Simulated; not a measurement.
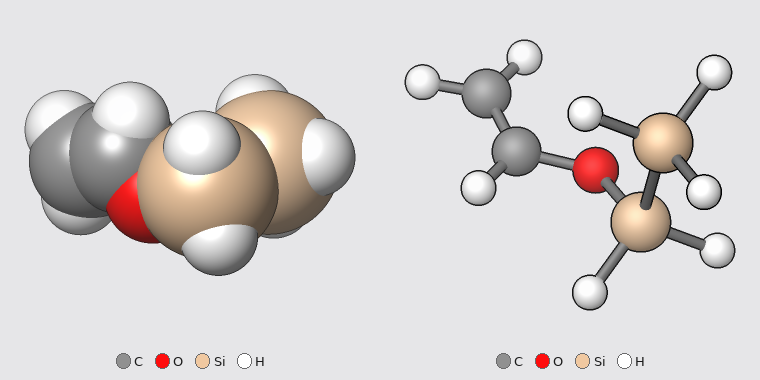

Both panels show the same species.

Computed geometry: PBE0-D4/def2-TZVP optimisation.

Describe the molecule.

Formula C2H8OSi2. As SMILES it reads `C=CO[SiH2][SiH3]`. It has no ring. Among its groups: alkene, Si–H bond, Si–O bond. This geometry has C1 symmetry. Coordination: 2 C trigonal planar; 1 O bent; 2 Si tetrahedral.

Cost: the PBE0-D4/def2-TZVP relaxation behind this (13 atoms in its input) took 73 s on 4 threads of Arm Neoverse V1. The host was shared, and the program was a development build.
